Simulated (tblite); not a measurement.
**Geometry relaxation of C3H5P**

The run: geometry relaxation of C3H5P, SMILES CC1=CP1. Method and program: GFN2-xTB geometry optimisation, gas phase (tblite 0.8.0).

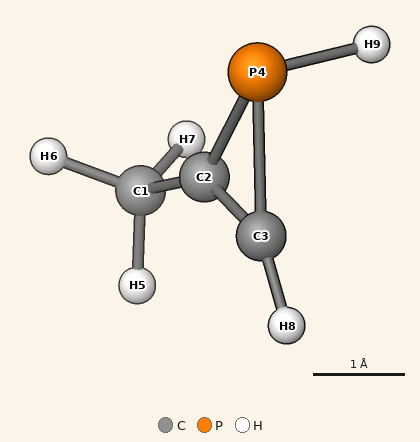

Fig. 1: The structure as given in the input (ball-and-stick view, seen at a tilt; atoms are numbered from 1 in the order of the input).

The input
```
{"job": {"xc": "GFN2-xTB", "basis": "xTB", "kind": "relax"}, "charge": 0, "multiplicity": 1}
C      1.292900     0.007300     0.065500
C     -0.140300     0.037200    -0.203700
C     -1.195700    -0.707000    -0.349300
P     -1.537100     1.083100    -0.476700
H      1.646600    -1.017300     0.190000
H      1.833700     0.470900    -0.759100
H      1.522000     0.559400     0.980800
H     -1.491200    -1.727400    -0.348500
H     -1.917200     1.299600     0.875900
```

The first line tells a small driver script what to run in tblite; the rest is the geometry in Å.

Machine: 1 CPU thread, shared host.

Launched with:
```bash
OMP_NUM_THREADS=1 python <driver script> task.json out
```

The program's output
```
step      E/eV     max force
  0    -309.98008    1.908
  1    -310.02614    1.426
  2    -310.05168    0.387
  3    -310.05769    0.306
  4    -310.07158    0.266
  5    -310.07542    0.205
  6    -310.07988    0.157
  7    -310.08205    0.147
  8    -310.08328    0.108
  9    -310.08406    0.083
 10    -310.08505    0.092
 11    -310.08589    0.097
 12    -310.08652    0.074
 13    -310.08707    0.075
 14    -310.08765    0.079
 15    -310.08819    0.080
 16    -310.08853    0.049
 17    -310.08867    0.033
 18    -310.08876    0.029
 19    -310.08883    0.024
 20    -310.08889    0.023
 21    -310.08892    0.016
 22    -310.08894    0.011
 23    -310.08896    0.014
 24    -310.08897    0.014
 25    -310.08899    0.012
 26    -310.08901    0.012
 27    -310.08902    0.010
 28    -310.08902    0.007
 29    -310.08903    0.007
 30    -310.08903    0.008
 31    -310.08904    0.006
 32    -310.08904    0.006
 33    -310.08905    0.006
 34    -310.08905    0.008
 35    -310.08906    0.009
 36    -310.08906    0.007
 37    -310.08907    0.006
 38    -310.08907    0.006
 39    -310.08908    0.008
 40    -310.08908    0.009
 41    -310.08909    0.008
 42    -310.08910    0.007
 43    -310.08910    0.008
 44    -310.08910    0.007
 45    -310.08911    0.007
 46    -310.08912    0.008
 47    -310.08912    0.007
 48    -310.08912    0.009
 49    -310.08913    0.012
 50    -310.08914    0.016
 51    -310.08917    0.022
 52    -310.08920    0.024
 53    -310.08923    0.016
 54    -310.08925    0.008
 55    -310.08925    0.008
 56    -310.08926    0.009
 57    -310.08927    0.006
 58    -310.08927    0.002
```

Trajectory as extended XYZ (Å, eV, eV/Å), 12 frames, from step=0 to step=58
```
9
Properties=species:S:1:pos:R:3:forces:R:3 step=0 energy=-309.98008
C     1.2929    0.0073    0.0655    0.5090   0.0490   0.1230
C    -0.1403    0.0372   -0.2037    1.6760  -0.6560   0.5080
C    -1.1957   -0.7070   -0.3493   -0.3240  -0.5870  -0.0490
P    -1.5371    1.0831   -0.4767   -1.5630   1.0150  -0.4070
H     1.6466   -1.0173    0.1900   -0.0570   0.0080  -0.0530
H     1.8337    0.4709   -0.7591    0.0630   0.0500   0.0350
H     1.5220    0.5594    0.9808   -0.0190   0.0380  -0.1090
H    -1.4912   -1.7274   -0.3485   -0.3240  -0.0380  -0.1380
H    -1.9172    1.2996    0.8759    0.0370   0.1210   0.0890
9
Properties=species:S:1:pos:R:3:forces:R:3 step=5 energy=-310.07542
C     1.3282    0.0077    0.0712   -0.0990   0.0440   0.0000
C    -0.1188    0.0159   -0.1836   -0.0030  -0.0870  -0.0380
C    -1.1913   -0.7151   -0.3462    0.1730   0.0460   0.1000
P    -1.6016    1.0710   -0.4879    0.0490   0.0000   0.0320
H     1.6643   -1.0264    0.1881    0.0570   0.1750  -0.0090
H     1.8563    0.4817   -0.7600   -0.0130  -0.0570   0.1270
H     1.5364    0.5732    0.9837    0.0690  -0.0760  -0.1210
H    -1.5413   -1.7188   -0.3692   -0.1830  -0.0600  -0.0640
H    -1.9187    1.3168    0.8787   -0.0510   0.0130  -0.0270
9
Properties=species:S:1:pos:R:3:forces:R:3 step=10 energy=-310.08505
C     1.3282    0.0124    0.0711    0.0360  -0.0070   0.0080
C    -0.1157    0.0047   -0.1831    0.0030  -0.0570   0.0510
C    -1.1878   -0.7278   -0.3294   -0.0370   0.0820  -0.0170
P    -1.5968    1.0626   -0.4857    0.0250  -0.0210  -0.0060
H     1.6847   -1.0089    0.1880    0.0460  -0.0590   0.0080
H     1.8630    0.4836   -0.7510   -0.0200   0.0480  -0.0580
H     1.5528    0.5732    0.9771   -0.0260   0.0370   0.0280
H    -1.5850   -1.7148   -0.3865   -0.0260  -0.0050   0.0000
H    -1.9299    1.3210    0.8745   -0.0020  -0.0180  -0.0140
9
Properties=species:S:1:pos:R:3:forces:R:3 step=15 energy=-310.08819
C     1.3354    0.0093    0.0730   -0.0220  -0.0130   0.0100
C    -0.1119   -0.0160   -0.1678   -0.0060   0.0390  -0.0030
C    -1.1968   -0.7261   -0.3267    0.0240  -0.0740  -0.0190
P    -1.5792    1.0636   -0.4863    0.0090   0.0370  -0.0140
H     1.7110   -1.0078    0.1895    0.0280   0.0320  -0.0070
H     1.8503    0.4946   -0.7577   -0.0480  -0.0250   0.0250
H     1.5514    0.5803    0.9764    0.0060  -0.0120  -0.0090
H    -1.6104   -1.7069   -0.3926   -0.0050   0.0100   0.0080
H    -1.9362    1.3150    0.8671    0.0150   0.0060   0.0100
9
Properties=species:S:1:pos:R:3:forces:R:3 step=21 energy=-310.08892
C     1.3339    0.0082    0.0764   -0.0050   0.0020  -0.0040
C    -0.1130   -0.0188   -0.1639    0.0020  -0.0150   0.0060
C    -1.1962   -0.7291   -0.3317   -0.0040   0.0010   0.0010
P    -1.5737    1.0657   -0.4879    0.0000  -0.0100   0.0030
H     1.7215   -1.0043    0.1890   -0.0090   0.0080   0.0030
H     1.8383    0.4950   -0.7583   -0.0020   0.0080   0.0060
H     1.5525    0.5809    0.9780    0.0000  -0.0060  -0.0060
H    -1.6172   -1.7068   -0.3926    0.0060   0.0060  -0.0040
H    -1.9326    1.3153    0.8660    0.0120   0.0050  -0.0040
9
Properties=species:S:1:pos:R:3:forces:R:3 step=26 energy=-310.08901
C     1.3328    0.0086    0.0766    0.0040  -0.0010   0.0030
C    -0.1136   -0.0213   -0.1625   -0.0010   0.0050  -0.0040
C    -1.1972   -0.7304   -0.3316    0.0020   0.0040   0.0060
P    -1.5726    1.0645   -0.4885    0.0000   0.0010  -0.0010
H     1.7215   -1.0029    0.1893    0.0040  -0.0100  -0.0050
H     1.8356    0.4977   -0.7576    0.0000   0.0030  -0.0020
H     1.5527    0.5802    0.9780   -0.0080   0.0060   0.0060
H    -1.6178   -1.7076   -0.3941   -0.0040  -0.0090  -0.0020
H    -1.9279    1.3173    0.8653    0.0030   0.0030   0.0000
9
Properties=species:S:1:pos:R:3:forces:R:3 step=31 energy=-310.08904
C     1.3328    0.0085    0.0769   -0.0020   0.0000  -0.0030
C    -0.1136   -0.0219   -0.1631    0.0000  -0.0020  -0.0010
C    -1.1975   -0.7311   -0.3302   -0.0020  -0.0050  -0.0020
P    -1.5724    1.0639   -0.4889    0.0010   0.0010  -0.0020
H     1.7220   -1.0034    0.1879    0.0020   0.0060   0.0000
H     1.8346    0.4991   -0.7570    0.0030   0.0010   0.0030
H     1.5506    0.5805    0.9790   -0.0020  -0.0060  -0.0010
H    -1.6179   -1.7087   -0.3948    0.0010   0.0040   0.0040
H    -1.9250    1.3191    0.8650   -0.0010   0.0010   0.0010
9
Properties=species:S:1:pos:R:3:forces:R:3 step=36 energy=-310.08906
C     1.3323    0.0085    0.0762    0.0030   0.0000   0.0020
C    -0.1138   -0.0231   -0.1643    0.0000   0.0010  -0.0030
C    -1.1982   -0.7319   -0.3297    0.0020   0.0060  -0.0010
P    -1.5720    1.0635   -0.4895   -0.0010  -0.0010   0.0010
H     1.7239   -1.0022    0.1863   -0.0010  -0.0070  -0.0010
H     1.8353    0.5011   -0.7557   -0.0010   0.0060   0.0010
H     1.5475    0.5784    0.9801    0.0020   0.0020   0.0020
H    -1.6186   -1.7093   -0.3934   -0.0040  -0.0040   0.0040
H    -1.9228    1.3210    0.8649    0.0010  -0.0030  -0.0040
9
Properties=species:S:1:pos:R:3:forces:R:3 step=42 energy=-310.08910
C     1.3323    0.0083    0.0758   -0.0010   0.0020   0.0000
C    -0.1134   -0.0242   -0.1673   -0.0010   0.0020   0.0070
C    -1.1986   -0.7325   -0.3297    0.0010  -0.0010   0.0030
P    -1.5719    1.0628   -0.4911    0.0010   0.0000  -0.0050
H     1.7251   -1.0025    0.1828   -0.0010   0.0030  -0.0050
H     1.8358    0.5064   -0.7526    0.0010  -0.0020  -0.0020
H     1.5448    0.5754    0.9822    0.0000  -0.0040   0.0030
H    -1.6206   -1.7097   -0.3887    0.0010   0.0010   0.0000
H    -1.9200    1.3220    0.8635    0.0000  -0.0020  -0.0010
9
Properties=species:S:1:pos:R:3:forces:R:3 step=47 energy=-310.08912
C     1.3322    0.0089    0.0756    0.0000  -0.0020   0.0000
C    -0.1134   -0.0244   -0.1674    0.0000   0.0000  -0.0010
C    -1.1985   -0.7330   -0.3285   -0.0010   0.0010   0.0020
P    -1.5715    1.0621   -0.4935   -0.0010   0.0000   0.0020
H     1.7255   -1.0021    0.1782    0.0020  -0.0020   0.0000
H     1.8362    0.5102   -0.7506   -0.0030   0.0020   0.0010
H     1.5432    0.5719    0.9849    0.0040  -0.0020   0.0000
H    -1.6221   -1.7096   -0.3850    0.0030  -0.0010  -0.0010
H    -1.9181    1.3221    0.8612   -0.0040   0.0050  -0.0020
9
Properties=species:S:1:pos:R:3:forces:R:3 step=52 energy=-310.08920
C     1.3326    0.0081    0.0752   -0.0030   0.0000  -0.0020
C    -0.1135   -0.0243   -0.1670    0.0030  -0.0040   0.0060
C    -1.1992   -0.7335   -0.3223    0.0010  -0.0140  -0.0030
P    -1.5723    1.0599   -0.5003    0.0120  -0.0030  -0.0170
H     1.7292   -1.0035    0.1615   -0.0070   0.0110  -0.0050
H     1.8337    0.5251   -0.7433    0.0000  -0.0040   0.0070
H     1.5435    0.5564    0.9938    0.0000  -0.0030  -0.0070
H    -1.6216   -1.7111   -0.3738    0.0040   0.0070   0.0010
H    -1.9188    1.3291    0.8510   -0.0090   0.0090   0.0200
9
Properties=species:S:1:pos:R:3:forces:R:3 step=58 energy=-310.08927
C     1.3326    0.0079    0.0747    0.0000   0.0000   0.0000
C    -0.1135   -0.0255   -0.1658    0.0000   0.0000   0.0000
C    -1.1991   -0.7355   -0.3176    0.0000   0.0000   0.0000
P    -1.5708    1.0573   -0.5075   -0.0010   0.0010   0.0020
H     1.7318   -1.0036    0.1440    0.0010  -0.0010   0.0000
H     1.8318    0.5395   -0.7351    0.0000   0.0010   0.0000
H     1.5427    0.5413    1.0019    0.0000   0.0010   0.0010
H    -1.6218   -1.7130   -0.3622    0.0000  -0.0010   0.0000
H    -1.9201    1.3375    0.8426    0.0000   0.0000  -0.0020
```

Key numbers

- outcome: converged
- total energy: −310.0893 eV
- peak memory: 0.18 GiB

Run time: the GFN2-xTB geometry optimisation behind this (9 atoms in its input) took 0.14 s of wall time on one thread of Intel Xeon 6975P-C. The machine was shared with other jobs.
